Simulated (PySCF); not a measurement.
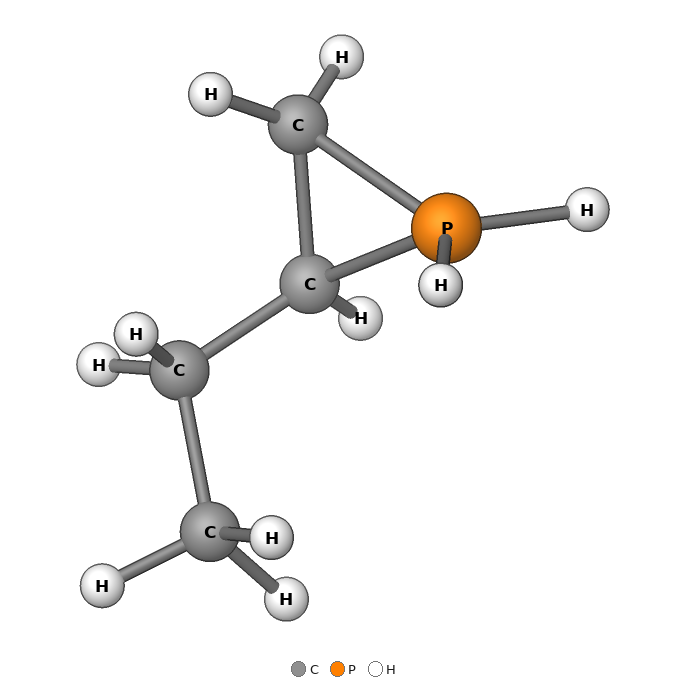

Charge +1, singlet. Geometry: a distorted geometry made from a computed GFN2-xTB structure, not a minimum. Level of theory: CAM-B3LYP/def2-SVPD, gas phase (PySCF 2.14.0). Excitations: vertical, linear response.

Predict the main results.

The species is C4H10P(+) (`CC[C@H]1C[PH2+]1`).
- HOMO energy (Kohn–Sham orbital): −14.82 eV
- LUMO energy (Kohn–Sham orbital): −5.08 eV
- HOMO–LUMO gap: 9.74 eV
- mean static polarisability: 67.9 bohr³
- lowest vertical singlet excitation: 6.43 eV
- its oscillator strength: 0.020
- brightest of the 5 lowest singlets: 7.35 eV
- its oscillator strength: 0.05

The TDDFT CAM-B3LYP/def2-SVPD run behind this (15 atoms in its input) needed 18 s on one thread of Arm Neoverse V2, with a peak memory of 0.82 GiB. The host was shared with other jobs, which can slow a run.
